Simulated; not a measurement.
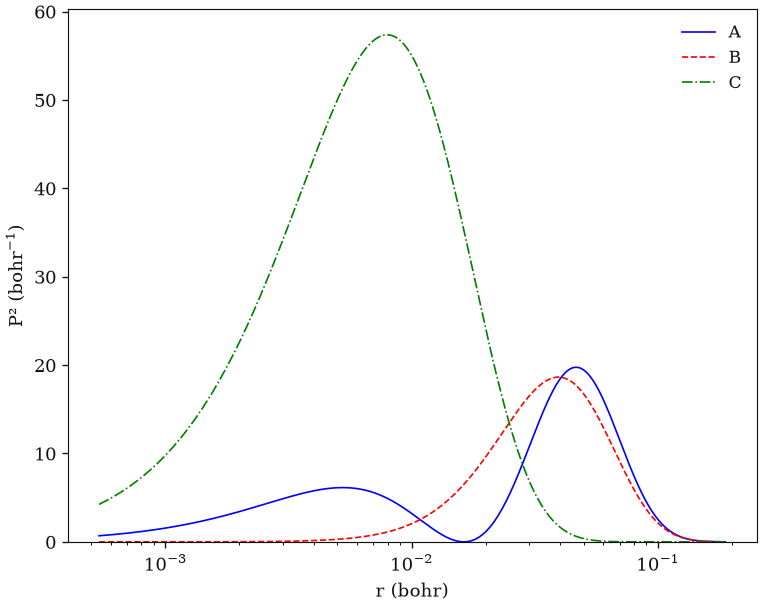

Np⁸⁸⁺ (Z = 93, 5 electrons); electrons: [He] 2s2 2p1. Method: scalar-relativistic Kohn-Sham, PBEsol, spin-unpolarised, spherical densities, finite nucleus; computed with the in-house radial solver.

```
Z 93
configuration [He] 2s2 2p1
relativity scalar-relativistic
functional pbe_sol,pbe_sol
spin unpolarised
nucleus finite rms 5.7436 fm
c 137.035999084
```

The plot shows the radial probability densities P² of 2s, 2p and 1s.

Q: Which curve belongs to which orbital?

Answer: A is 2s; B is 2p; C is 1s. 1s: outer maximum at 0.00796 bohr, ⟨r⟩ = 0.0134 bohr, 0 nodes, eigenvalue −130.9 keV; 2p: outer maximum at 0.0395 bohr, ⟨r⟩ = 0.0505 bohr, 0 nodes, eigenvalue −29.04 keV; 2s: outer maximum at 0.0466 bohr, ⟨r⟩ = 0.0547 bohr, 1 node, eigenvalue −32.74 keV.

The run behind this took 0.05 s on one thread (processor not recorded).
